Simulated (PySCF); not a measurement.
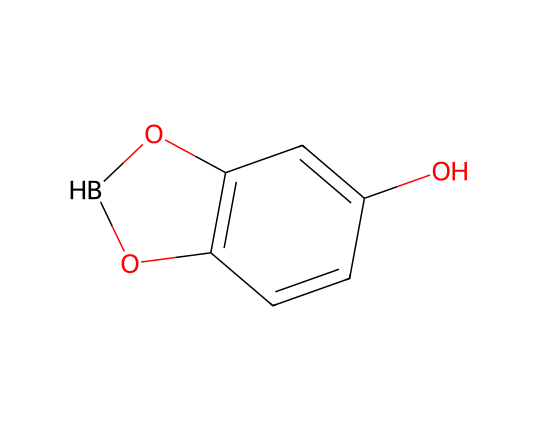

The geometry was computed by an optimisation with GFN2-xTB. No frequency run is at hand to confirm it as a minimum. Properties computed with ωB97X-D/def2-SVPD, gas phase (PySCF 2.14.0). Excitations: vertical, linear response.

Predict the main results.

The species is C6H5BO3 (`Oc1ccc2c(c1)OBO2`).
- dipole moment: 1.20 D
- HOMO energy (Kohn–Sham orbital): −8.17 eV
- LUMO energy (Kohn–Sham orbital): 1.11 eV
- HOMO–LUMO gap: 9.29 eV
- mean static polarisability: 88.2 bohr³
- lowest vertical singlet excitation: 4.99 eV
- its oscillator strength: 0.093
- brightest of the 8 lowest singlets: 7.18 eV
- its oscillator strength: 0.52

The geometry is semi-empirical. Around B such bond lengths and angles can be off by a tenth of an ångström or more and by several degrees, and values that hang on the shape move with them.

Cost: the TDDFT wB97X-D/def2-SVPD run behind this (15 atoms in its input) took 2.1 min on one thread of Arm Neoverse N1, with a peak memory of 1.1 GiB. The host was shared with other jobs.
